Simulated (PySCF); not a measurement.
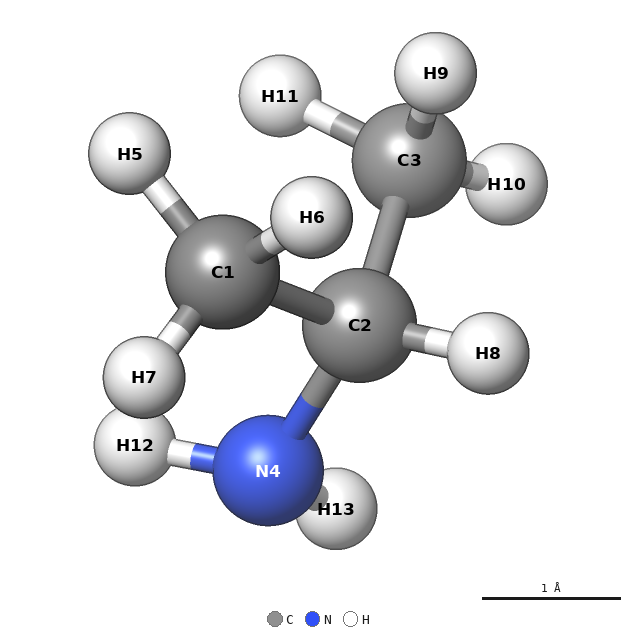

Numbered structure. Geometry: a frame of a GFN2-xTB molecular-dynamics simulation, not a minimum.

> What is the geometry at C1?

C1 has 4 neighbours (C2 at 1.56, H5 at 1.10, H6 at 1.07, H7 at 1.03 Å); the arrangement is tetrahedral.

> Describe the coordination of atom 2.

C2 has 4 neighbours (C1 at 1.56, C3 at 1.52, N4 at 1.43, H8 at 1.06 Å); the arrangement is tetrahedral.

> Describe the coordination of atom 4.

N4 has 3 neighbours (C2 at 1.43, H12 at 1.02, H13 at 0.99 Å); the arrangement is trigonal pyramidal.

Run time: the PBE0/pcSseg-1 NMR shielding run behind this (13 atoms in its input) took 17 s on one thread (processor not recorded).
